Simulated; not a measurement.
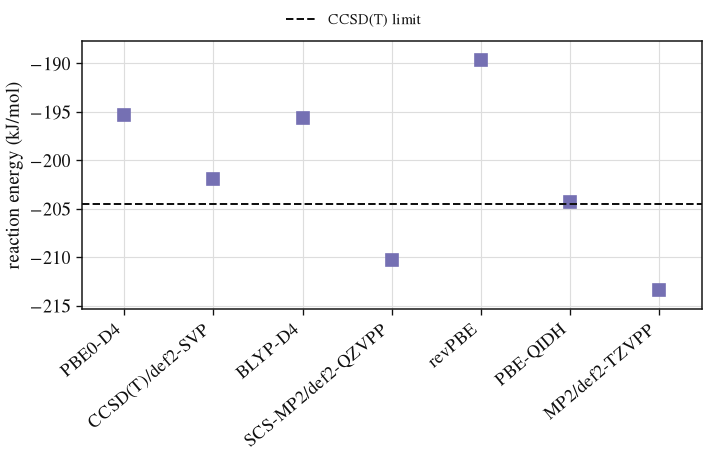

Electronic reaction energy of ZnBSiH₄F ([F][Zn][BH][SiH3]) + CH₆OSSi ([SiH3]OCS) → CH₃FSZn ([F][Zn][CH2]S) + BSi₂H₇O ([SiH3]BO[SiH3]) (SMILES in brackets) at several levels (functionals in def2-TZVPP unless a basis is named), isolated molecules at PBE0-D4 triple-zeta geometries, minima by their frequencies, no zero-point or thermal terms. The line is frozen-core CCSD(T) at the basis limit (MP2 extrapolated from triple and quadruple zeta, plus CCSD(T) less MP2 in a smaller set). Choice of cores on heavy atoms: Zn/Cu 3s3p. PBE-QIDH holds a correlation term that converges slowly with the basis, so part of the distance to the limit is basis error. No dispersion term is added to revPBE and PBE-QIDH. The distance of CCSD(T)/def2-SVP, SCS-MP2/def2-QZVPP and MP2/def2-TZVPP to the limit includes basis error.

What do zero-point energy and temperature add?

Answer. Zero-point change −0.2 kJ/mol; at 298.15 K and 1 bar the CCSD(T) limit plus thermal terms gives an enthalpy of reaction of −204.7 and a free energy of −202.5 kJ/mol (harmonic PBE0-D4 modes, ideal gas).

Which level comes closest to the line (CCSD(T) limit), and which misses most?

Answer. Closest PBE-QIDH (−204.3 kJ/mol), against −204.5 kJ/mol; farthest revPBE (−189.6 kJ/mol).

Note: no scalar relativity up to krypton; one conformer of each flexible molecule.
